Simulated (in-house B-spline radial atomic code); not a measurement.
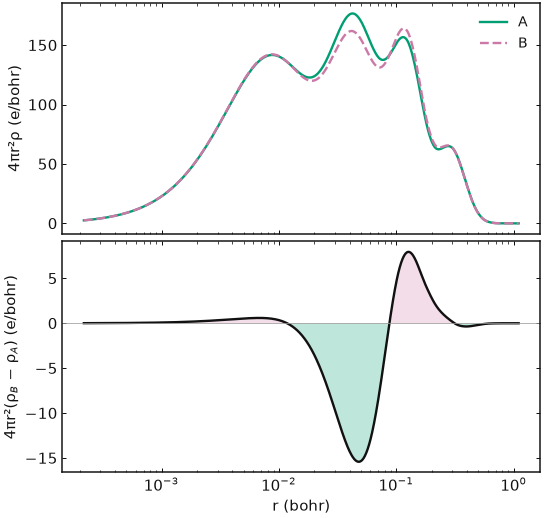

The U⁵²⁺ ion was computed in two configurations: [He] 2s2 2p5 3s2 3p6 3d10 4s2 4p6 4d5 (2p1/2: 2, 2p3/2: 3, 4d3/2: 2, 4d5/2: 3); [Ne] 3s2 3p5 3d10 4s2 4p6 4d5 (3p1/2: 1, 3p3/2: 4, 4d3/2: 2, 4d5/2: 3). Computed with an in-house B-spline radial code: Dirac-Hartree-Fock, average of configuration, Fermi nucleus, basis-set limit.

The plot shows both radial densities and the radial density of run B less that of run A; on the logarithmic r axis, areas aren't charges.

Which run is A and which is B? Where does the charge move?

A is [Ne] 3s2 3p5 3d10 4s2 4p6 4d5 (3p1/2: 1, 3p3/2: 4, 4d3/2: 2, 4d5/2: 3); B is [He] 2s2 2p5 3s2 3p6 3d10 4s2 4p6 4d5 (2p1/2: 2, 2p3/2: 3, 4d3/2: 2, 4d5/2: 3). B holds 0.74 electrons more than A where the difference is positive (most at r = 0.13 bohr) and 0.74 electrons fewer where it is negative (most at r = 0.048 bohr), with no net change. The energy of B less that of A is 12.09 keV.

Timing: two timed runs behind this needed 0.32 s of wall time each, on one thread (processor not recorded).
